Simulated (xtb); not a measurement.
**C2H5BrOSi (SMILES O=C[SiH2]CBr) at GFN2-xTB**

What is the energy change on altering one bond length of C2H5BrOSi at GFN2-xTB? 

The results are computed with xtb 6.7.1.

16 further runs of the same task are left out: 16 set aside as unsound or not needed.

## Step 1: The system as given

C2H5BrOSi: 10 atoms, total charge 0, spin state singlet. SMILES: `O=C[SiH2]CBr`. The coordinates come from a GFN2-xTB relaxation. This is one conformer, not always the lowest.

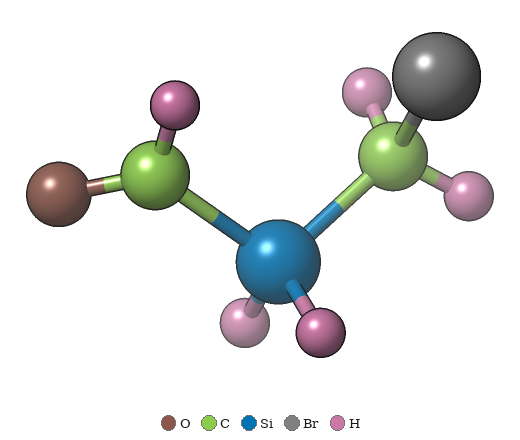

The structure, seen from a chosen angle (oxygen brown, carbon green, silicon blue, bromine grey, hydrogen pink).

## Step 2: Energy and forces at GFN2-xTB

Input file xcontrol:

```
$chrg 0
$spin 0
$end
```

Input file in.coord:

```
$coord angs
    -0.4546700    -1.2280700     2.4437400  O
    -0.3445400    -0.3297700     1.6507100  C
     0.7217500    -0.4624100     0.0551300  Si
    -0.2981900     0.3667800    -1.3358200  C
    -0.5974200     2.2368300    -0.8496200  Br
    -0.8675000     0.6332800     1.8446400  H
     1.9354800     0.3296300     0.2544500  H
     0.9636100    -1.8596500    -0.2901400  H
    -1.2831800    -0.0689900    -1.4850300  H
     0.2246500     0.3823600    -2.2880700  H
$end
```

Launch:

```bash
$ xtb -I xcontrol --grad --gfn 2 -- in.coord > in.out
```

Output:

```text
* xtb version 6.7.1
[...]
          :  # basis functions                  37          :
[...]
          :  # electrons                        30          :
[...]
          :  Hamiltonian                  GFN2-xTB          :
[...]
          :  net charge                          0          :
          :  unpaired electrons                  0          :
[...]
   *** convergence criteria satisfied after 15 iterations ***
[...]
         ::                     SUMMARY                     ::
         :::::::::::::::::::::::::::::::::::::::::::::::::::::
         :: total energy             -16.653915863971 Eh    ::
         :: gradient norm              0.000841260498 Eh/a0 ::
         :: HOMO-LUMO gap              2.469035166444 eV    ::
         ::.................................................::
         :: SCC energy               -16.784964297377 Eh    ::
         :: -> isotropic ES            0.037920754065 Eh    ::
         :: -> anisotropic ES          0.000447477724 Eh    ::
         :: -> anisotropic XC         -0.000336431674 Eh    ::
         :: -> dispersion             -0.006736837019 Eh    ::
         :: repulsion energy           0.131048433406 Eh    ::
         :: add. restraining           0.000000000000 Eh    ::
         :: total charge              -0.000000000000 e     ::
         :::::::::::::::::::::::::::::::::::::::::::::::::::::
[...]
        15        2.0000           -0.3926078             -10.6834 (HOMO)
        16                         -0.3018724              -8.2144 (LUMO)
[...]
     #   Z          covCN         q      C6AA      α(0)
     1   8 O        0.859    -0.313    20.026     6.000
     2   6 C        2.647     0.108    25.603     8.278
     3  14 Si       3.751     0.458    98.002    18.947
     4   6 C        3.636    -0.089    22.601     6.840
     5  35 Br       1.083    -0.195   190.483    22.253
     6   1 H        0.921     0.034     2.526     2.486
     7   1 H        0.918    -0.046     4.003     3.129
     8   1 H        0.919    -0.053     4.167     3.192
     9   1 H        0.926     0.050     2.314     2.379
    10   1 H        0.926     0.046     2.368     2.406
[...]
     #   Z sym  total        # sym  WBO       # sym  WBO       # sym  WBO
 ---------------------------------------------------------------------------
     1   8 O    2.106 --     2 C    1.987
     2   6 C    3.851 --     1 O    1.987     6 H    0.937     3 Si   0.829
     3  14 Si   3.578 --     7 H    0.890     8 H    0.889     4 C    0.857
                             2 C    0.829
     4   6 C    3.917 --    10 H    0.989     5 Br   0.987     9 H    0.984
                             3 Si   0.857
     5  35 Br   1.047 --     4 C    0.987
     6   1 H    0.999 --     2 C    0.937
     7   1 H    0.998 --     3 Si   0.890
     8   1 H    0.997 --     3 Si   0.889
     9   1 H    0.997 --     4 C    0.984
    10   1 H    0.998 --     4 C    0.989
 ---------------------------------------------------------------------------
[...]
molecular dipole:
                 x           y           z       tot (Debye)
 q only:        0.670      -0.402      -0.741
   full:        0.549      -0.835      -0.930       3.469
molecular quadrupole (traceless):
[...]
          | TOTAL ENERGY              -16.653915863971 Eh   |
          | GRADIENT NORM               0.000841260498 Eh/α |
          | HOMO-LUMO GAP               2.469035166444 eV   |
           -------------------------------------------------
[...]
```

Standard error:

```text
normal termination of xtb
```

Wall time 0.05 s (1 thread of Intel Xeon 6975P-C (Granite Rapids), shared host).

## Step 3: The distorted shape, same level

Input file mol.xyz:

```xyz
10
C2H5BrOSi
O     -0.14870    -1.47682     2.86101
C     -0.03857    -0.57852     2.06798
Si     1.02772    -0.71116     0.47240
C     -0.29819     0.36678    -1.33582
Br    -0.59742     2.23683    -0.84962
H     -0.56153     0.38453     2.26191
H      2.24145     0.08088     0.67172
H      1.26958    -2.10840     0.12713
H     -1.28318    -0.06899    -1.48503
H      0.22465     0.38236    -2.28807
```

Launch:

```bash
$ xtb --gfn 2 --grad --json -- mol.xyz | tee out.txt
```

Output:

```text
* xtb version 6.7.1
[...]
          :  # basis functions                  37          :
[...]
          :  # electrons                        30          :
[...]
          :  Hamiltonian                  GFN2-xTB          :
[...]
          :  net charge                          0          :
          :  unpaired electrons                  0          :
[...]
   *** convergence criteria satisfied after 15 iterations ***
[...]
         ::                     SUMMARY                     ::
         :::::::::::::::::::::::::::::::::::::::::::::::::::::
         :: total energy             -16.608279361687 Eh    ::
         :: gradient norm              0.059211600981 Eh/a0 ::
         :: HOMO-LUMO gap              2.004200196514 eV    ::
         ::.................................................::
         :: SCC energy               -16.728634433784 Eh    ::
         :: -> isotropic ES            0.039430067951 Eh    ::
         :: -> anisotropic ES         -0.002303289791 Eh    ::
         :: -> anisotropic XC          0.003903425481 Eh    ::
         :: -> dispersion             -0.007008850602 Eh    ::
         :: repulsion energy           0.120355072097 Eh    ::
         :: add. restraining           0.000000000000 Eh    ::
         :: total charge              -0.000000000000 e     ::
         :::::::::::::::::::::::::::::::::::::::::::::::::::::
[...]
        15        2.0000           -0.3847462             -10.4695 (HOMO)
        16                         -0.3110932              -8.4653 (LUMO)
[...]
     #   Z          covCN         q      C6AA      α(0)
     1   8 O        0.859    -0.313    20.013     5.998
     2   6 C        2.647     0.112    25.506     8.262
     3  14 Si       3.006     0.454   169.400    28.371
     4   6 C        3.053    -0.088    30.145     9.004
     5  35 Br       0.921    -0.221   191.118    22.290
     6   1 H        0.921     0.033     2.550     2.497
     7   1 H        0.918    -0.031     3.665     2.994
     8   1 H        0.919    -0.035     3.751     3.029
     9   1 H        0.926     0.046     2.371     2.408
    10   1 H        0.926     0.043     2.412     2.429
[...]
     #   Z sym  total        # sym  WBO       # sym  WBO       # sym  WBO
 ---------------------------------------------------------------------------
     1   8 O    2.110 --     2 C    1.980
     2   6 C    3.858 --     1 O    1.980     6 H    0.940     3 Si   0.822
     3  14 Si   3.521 --     7 H    0.882     8 H    0.879     2 C    0.822
                             4 C    0.790
     4   6 C    3.855 --     5 Br   0.997    10 H    0.983     9 H    0.981
                             3 Si   0.790
     5  35 Br   1.079 --     4 C    0.997
     6   1 H    0.999 --     2 C    0.940
     7   1 H    0.999 --     3 Si   0.882
     8   1 H    0.999 --     3 Si   0.879
     9   1 H    0.998 --     4 C    0.981
    10   1 H    0.998 --     4 C    0.983
 ---------------------------------------------------------------------------
[...]
molecular dipole:
                 x           y           z       tot (Debye)
 q only:        0.916      -0.671      -0.492
   full:        0.888      -1.036      -0.546       3.735
molecular quadrupole (traceless):
[...]
          | TOTAL ENERGY              -16.608279361687 Eh   |
          | GRADIENT NORM               0.059211600981 Eh/α |
          | HOMO-LUMO GAP               2.004200196514 eV   |
           -------------------------------------------------
[...]
```

Standard error:

```text
normal termination of xtb
```

Wall time 0.051 s (1 thread of Intel Xeon 6975P-C (Granite Rapids), shared host).

## Step 4: Summary of results

Level: GFN2-xTB.

| quantity | value |
| --- | --- |
| first shape: total energy | -16.65392 Eh |
| first shape: dipole moment | 3.47 D |
| first shape: HOMO energy | -10.68 eV |
| first shape: LUMO energy | -8.21 eV |
| first shape: HOMO–LUMO gap | 2.47 eV |
| first shape: dispersion energy | -17.69 kJ/mol |
| first shape: largest force on an atom | 0.033 eV/Å |
| first shape: mean polarisability (D4 model) | 75.9 bohr³ |
| distorted shape: total energy | -16.60828 Eh |
| distorted shape: dipole moment | 3.73 D |
| distorted shape: HOMO energy | -10.47 eV |
| distorted shape: LUMO energy | -8.47 eV |
| distorted shape: HOMO–LUMO gap | 2.00 eV |
| distorted shape: dispersion energy | -18.40 kJ/mol |
| distorted shape: largest force on an atom | 2.255 eV/Å |
| distorted shape: mean polarisability (D4 model) | 87.3 bohr³ |
| energy change with the Si3–C4 bond stretched from 1.914 to 2.488 Å | 1.242 eV |

**Reading.** With the Si3–C4 bond stretched from 1.914 to 2.488 Å the energy rises by 1.24 eV (29 kcal/mol).
